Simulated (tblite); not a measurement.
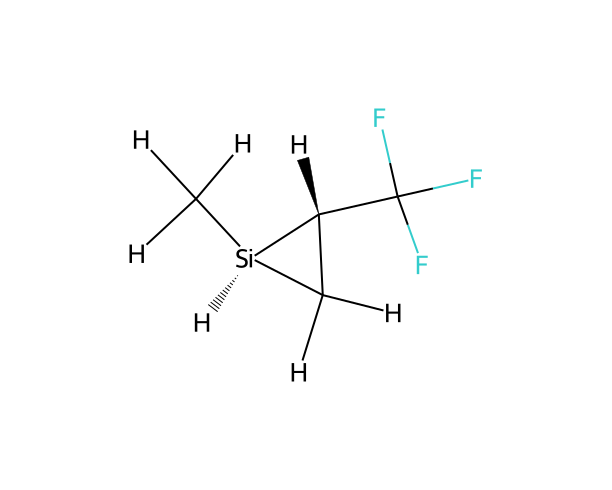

Source: calculation with tblite.

2D structure.

Give its SMILES.

C[Si@@H]1C[C@H]1C(F)(F)F

Give the formula, hydrogens included.

C4H7F3Si.

An optimisation with GFN2-xTB gave a structure of which point group?

C1.

Timing: the GFN2-xTB harmonic vibrations run behind this (15 atoms in its input) took 1.6 s of wall time on one thread of Intel Xeon at 2.5 GHz, with a peak memory of 0.18 GiB. The host was shared with other jobs, which can slow a run.
